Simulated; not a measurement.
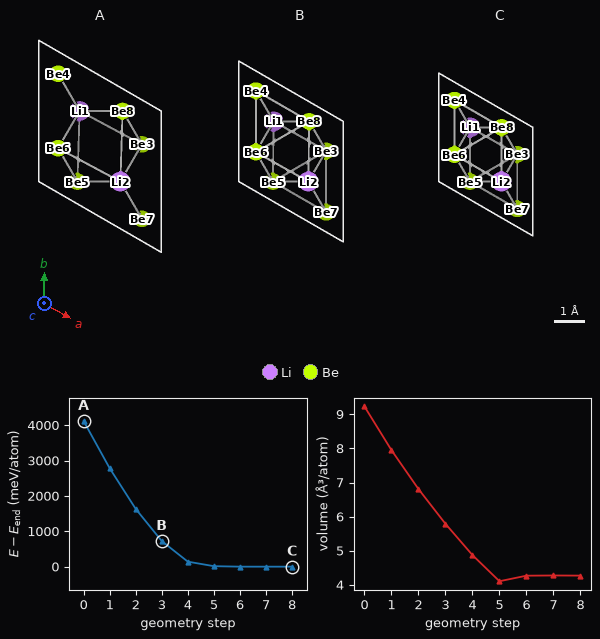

Frames of a relaxation of a crystal of LiBe3 (built on the Ni3Sn (D0_19)_194 type), marked on the history of the run. A ball-and-stick model of the cell of the calculation, seen along the c axis.

Level of theory: DFT PBE, scalar-relativistic, plane waves, PAW; settings changed.

Input
```yaml
crystal:
  lattice:
    - [4.7724221337, 0.0, 0.0]
    - [-2.3862110668, 4.1330388053, 0.0]
    - [0.0, 0.0, 3.7427964232]
  atoms:
    - { symbol: Li, position: [0.3333333333, 0.6666666667, 0.25] }
    - { symbol: Li, position: [0.6666666667, 0.3333333333, 0.75] }
    - { symbol: Be, position: [0.8423887448, 0.6847774896, 0.25] }
    - { symbol: Be, position: [0.1576112552, 0.8423887448, 0.75] }
    - { symbol: Be, position: [0.3152225104, 0.1576112552, 0.25] }
    - { symbol: Be, position: [0.1576112552, 0.3152225104, 0.75] }
    - { symbol: Be, position: [0.8423887448, 0.1576112552, 0.25] }
    - { symbol: Be, position: [0.6847774896, 0.8423887448, 0.75] }
basis:
  ecutwfc: 30
kpoints:
  mp_grid: { grid: [12, 12, 10] }
hamiltonian:
  xc: pbe
scf:
  occupations: { method: gaussian, width: 0.1 }
  max_iter: 50
output:
  forces: true
  eigenvalues: true
  stress: true
relax:
  adjacent_minimum: "off"
  f_tol: 0.01
  max_steps: 80
  cell: { stress_tol: 0.05 }
```

Run as
```bash
dft run input.yaml --threads 1 --pin off --max-ram 2560MiB --backend cpu --events-out ev --progress --plain --runs-dir out
```

> Describe the path.

The relaxation's steps had converged, but the run as a whole did not end as converged. The input was poor on purpose: a cutoff far too low. The energy falls by 4118 meV per atom in 8 geometry steps. The largest force component goes from 1.3 to 0.00023 eV/Å. Pressure: −164.25 GPa at the start and −0.01 GPa at the end. The largest moves relative to the cell, 0.050 Å, are those of Be3, Be4, Be5, Be6, Be7 and Be8. Be7 goes along [−1 1 0]. Li stays in place. Cell: a = b 4.772 → 3.665 Å (−23.2 %), c 3.743 → 2.936 Å (−21.5 %). Volume −53.7 %. Near-neighbour distances that change, for instance: Be3–Be5 2.516 → 1.845 Å, Li1–Be4 2.369 → 1.814 Å, Li1–Be3 2.387 → 1.833 Å, Be3–Be4 2.280 → 1.806 Å. New near contacts form: Be3–Be5 (2.52 → 1.84 Å), Be3–Be7 (2.52 → 1.84 Å), Be4–Be6 (2.52 → 1.84 Å), Be4–Be8 (2.52 → 1.84 Å). The space group stays P6_3/mmc (No. 194). Cost: 6.2 s on 1 thread of Intel(R) Xeon(R) 6975P-C (Granite Rapids), on a shared host, peak memory 0.29 GiB. From step 0 to 3: Be atoms move most (0.04 Å), volume −37.3 %, energy −3395 meV per atom. From step 3 to 8: Be atoms move most (0.02 Å), volume −26.2 %, energy −723 meV per atom.

```csv
step,"E − E(0), meV/atom","largest force component, eV/Å","pressure, GPa","volume, Å³/atom"
0,0.00,1.2630,-164.25,9.228
1,-1334.81,1.1490,-164.40,7.948
2,-2485.00,1.0681,-153.40,6.809
3,-3394.68,0.7813,-125.39,5.789
4,-3976.53,0.3697,-68.97,4.873
5,-4104.16,0.3854,25.92,4.106
6,-4117.96,0.2307,0.22,4.269
7,-4118.07,0.1429,-0.57,4.275
8,-4118.16,0.0002,-0.01,4.271
```

Limits of the set-up: the cutoff lies below the recommended one.
